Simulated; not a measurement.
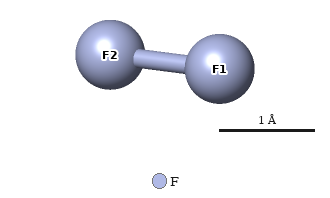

*The structure as given in the input (ball-and-stick view, seen at a tilt; atoms are numbered from 1 in the order of the input).*

Bond lengths as drawn: F–F 1.38 Å.

## Single-point calculation, with input and output: F2

F2, computed with RKS B2PLYP/def2-TZVPPD.

The geometry comes from this level: PBE0-D4/def2-TZVPPD.

## The program's output
```
Engine: dft, x86_64-unknown-linux-gnu
Functional definition: B2PLYP
  parameter a = 0.53
  parameter c = 0.27
  exchange = (1 - a)*b88_x + a*exact_x
  correlation = (1 - c)*lyp_c + c*(mp2_os + mp2_ss)
523 factors; integrals over basis functions are off by at most 5.8e-4 eV
mean field evaluation 1: about -5423.6780 eV, gradient 1.7e1 eV
mean field evaluation 2: about -5423.6800 eV, gradient 1.7e1 eV
mean field evaluation 4: about -5423.9987 eV, gradient 7.9e-1 eV
mean field evaluation 8: about -5423.9996 eV, gradient 2.4e-3 eV
mean field -5423.99956075 eV, -199.3283073388 hartree, gradient 1.9e-6 eV, S^2 0.000000; 0 other end points of the search recorded, 0 dependent functions left out
2 core orbitals not correlated: weight in the atoms' cores, before any rotation towards them, 1.000 or more for the frozen orbitals, at most 0.000 for the correlated occupied ones
reference -5423.99966117 eV, -199.3283110291 hartree; 7, 7 occupied and 71, 71 virtual orbitals, 523 factors
second order -16.86564608 eV of doubles, -0.00000000 eV of singles
Total energy: -5428.55338562 eV, -199.4956573158 hartree
```

This output came from the following input.

## Input file
```yaml
crystal:
  periodic: [false, false, false]
  atoms:
    - { symbol: F, position_ang: [0.0, 0.0, 0.01401728] }
    - { symbol: F, position_ang: [0.0, 0.0, 1.38940272] }
basis:
  gaussian: { orbitals: def2-TZVPPD.json }
hamiltonian:
  xc: { name: B2PLYP }
```

Command:
```bash
dft run input.yaml --threads 2 --pin off --max-ram 5120MiB --backend cpu --events-out ev --progress --plain --runs-dir out
```

## Key numbers

| quantity | value |
| --- | --- |
| outcome | converged |
| total energy | −5428.5534 eV |
| mean-field energy | −5423.9997 eV |
| SCF solution under orbital rotations | stable |
| hardware | 2 threads of Intel Xeon (Sapphire Rapids), 64 GiB of memory available, shared host |
| peak memory | 0.11 GiB |

The B2PLYP/def2-TZVPPD single point behind this (2 atoms in its input) took 0.5 s on 2 threads of Intel Xeon Platinum 8488C (Sapphire Rapids). The machine was shared with other jobs. The program was a development build.
